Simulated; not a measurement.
# Abstraction of Br: C3H7Br + C4H9 → C3H7 + C4H9Br

Species: C3H7Br (2-bromopropane) `CC(C)Br`, singlet; C4H9 (1-butyl radical) `[CH2]CCC`, doublet; C3H7 (methylethyl) `C[CH]C`, doublet; C4H9Br (1-bromobutane) `CCCCBr`, singlet. A radical takes Br: the energy is the difference in strength between two C–Br bonds in different surroundings.

Shapes, held fixed at every level: PBE0-D4/def2-TZVP. Flexible molecules stand in one conformer, not always the lowest. Programs: an electronic-structure code. The zero-point and thermal change to 298 K, harmonic and unscaled (PBE0-D4/def2-TZVP), is +1.3 kJ/mol.

```csv
level,kind,ΔH(298 K) (kJ/mol),less CCSD(T)/def2-SVP
MP2/def2-SVP,perturbation theory,+0.6,+2.0
MP2/def2-TZVPP,perturbation theory,+2.1,+3.5
PBE0-D4/def2-TZVPP,global hybrid,-6.1,-4.7
r2SCAN0-D4/def2-TZVPP,global hybrid,-3.9,-2.5
wB97X-V/def2-TZVPP,range-separated hybrid,-4.6,-3.2
B2PLYP/def2-TZVPP,double hybrid,-3.4,-2.0
CCSD(T)/def2-SVP,coupled cluster or CI,-1.4,0.0
```

The highest level, CCSD(T)/def2-SVP, gives ΔH(298 K) = -1.4 kJ/mol; the levels span -6.1 to +2.1. That is about zero within the method's error. They disagree on the sign: 2 of 7 are positive. The column of differences is taken from that level and isn't an error. No measured value is set beside it here. Open shells run unrestricted. Relativity is left out for Br. Outer-core shells of Br are correlated, in sets that cover them unevenly.

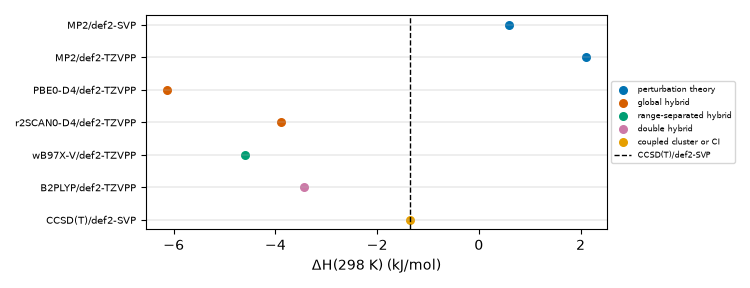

The values of the table, level by level.

Time and hardware: 28 timed runs behind this (inputs of 10 to 14 atoms) took 3 s to 6.4 min of wall time each (median 7.5 s), on 2 to 4 threads of AMD EPYC 7R13 or Arm Neoverse V1 (where recorded), plus one NVIDIA H100 GPU for 7 of the runs. Some hosts and some GPUs were shared, and the program was a development build.
